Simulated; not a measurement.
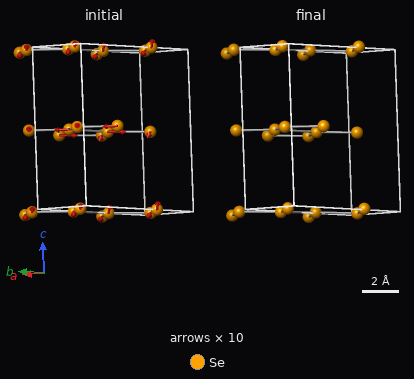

The structure of a crystal of Se (a generated structure, set up in P1) (coarse preliminary run) before (left) and after (right) a relaxation, at one scale. The red arrows give the displacements (the part carried along by the change of the cell is left out), 10 times their true length.

Style: ball-and-stick. Shown: the cell of the calculation, repeated 2 × 1 × 1 with one cell outlined, from a free direction.

Method: DFT PBE, scalar-relativistic, plane waves, PAW.

Input
```yaml
crystal:
  lattice:
    - [2.2160836579, -3.8363644916, -0.021750661]
    - [-6.7362078053, -3.8871463918, -0.1705082071]
    - [-0.1507556089, -0.1379444776, -9.2446807868]
  atoms:
    - { symbol: Se, position: [0.5047967013, 0.8296053786, 0.5023815462] }
    - { symbol: Se, position: [0.5012088882, 0.8290474337, 0.9987621103] }
    - { symbol: Se, position: [-0.0143969049, 0.3305192622, 0.5011898831] }
    - { symbol: Se, position: [0.0167705768, 0.3326563499, 1.001139792] }
    - { symbol: Se, position: [0.9808866168, 0.675965675, 0.9979237914] }
    - { symbol: Se, position: [1.0100309818, 0.6775309229, 0.5041482276] }
    - { symbol: Se, position: [0.5039259191, 0.1724010996, 0.9970847406] }
    - { symbol: Se, position: [0.4967772209, 0.152273878, 0.4973699089] }
basis:
  ecutwfc: 420
kpoints:
  mp_grid: { grid: [6, 4, 4] }
hamiltonian:
  xc: pbe
scf:
  occupations: { method: gaussian, width: 0.2 }
  lower_state_search: "off"
output:
  forces: true
  stress: true
  eigenvalues: true
relax:
  adjacent_minimum: "off"
  f_tol: 0.025
  max_steps: 60
  cell: { stress_tol: 0.25 }
```

Command:
```bash
dft run input.yaml --threads 1 --pin off --max-ram 2560MiB --backend cpu --events-out ev --progress --plain --runs-dir out
```

Summarise the run.

The run was cut off at its time limit before the relaxation converged, so the last structure is only a point on the way. Over 1 geometry step the energy falls by 0.426 eV per cell of the calculation. Largest force component: 0.88 eV/Å at the start, 1.2 eV/Å at the end. Pressure: −0.01 GPa at the start and −0.20 GPa at the end. Se3 moves most relative to the cell: 0.12 Å along [−3 −1 0]. Cell: a 4.430 → 4.493 Å (+1.4 %), b 7.779 → 7.759 Å (−0.3 %), c 9.247 → 9.240 Å (−0.1 %), γ 90.0° → 90.7°. Volume +1.1 %. Near-neighbour distances that change, for instance: Se3–Se8 2.573 → 2.456 Å, Se3–Se6 2.703 → 2.813 Å, Se4–Se7 2.494 → 2.390 Å, Se4–Se5 2.674 → 2.777 Å. Among the angles between lasting bonds that change: Se5–Se4–Se7 115.3° → 108.8°, Se2–Se7–Se4 119.0° → 113.0°, Se2–Se5–Se4 113.9° → 108.1°. The space group stays P1 (No. 1).

Time and hardware: the PBE cell relaxation behind this (8 atoms in its input) was stopped at its time limit after 3.9 min of wall time on one thread of Arm Neoverse V2, with a peak memory of 1 GiB. The host was shared with other jobs. The program was a development build.
